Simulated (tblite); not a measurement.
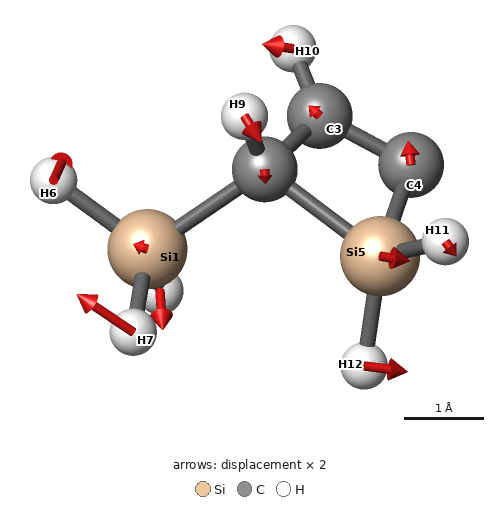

A relaxation of C$_{3}$H$_{7}$Si$_{2}$ (multiplicity 2). The starting structure is drawn; red arrows show the displacements, 2 times their true length. The two geometries are superimposed by the best rigid fit.

Style: ball-and-stick. Shown at a tilt.

All numbers below come from GFN2-xTB geometry optimisation, gas phase (tblite). 

> Which element moves most?

Hydrogen: up to 0.46 Å, against 0.21 Å for silicon.

> What happened in the run?

The energy falls by 0.340 eV in 66 geometry steps. The largest move after the best rigid fit is that of an H atom, 0.46 Å. By element the largest moves are H 0.46 Å, Si 0.21 Å, C 0.16 Å. Among the contacts that change: C–Si 1.841 → 1.955 Å, C–Si 1.821 → 1.882 Å, C–H 1.110 → 1.075 Å, C–C 1.475 → 1.509 Å. Bond angles that change, for instance: Si–C–Si 109.6° → 118.5°, Si–C–H 118.9° → 111.0°, C–Si–H 113.8° → 119.9°. Among other motions, torsion angles change about C–Si by about 25°. The run took 0.28 s on 1 thread of Arm Neoverse V2, on a shared host.
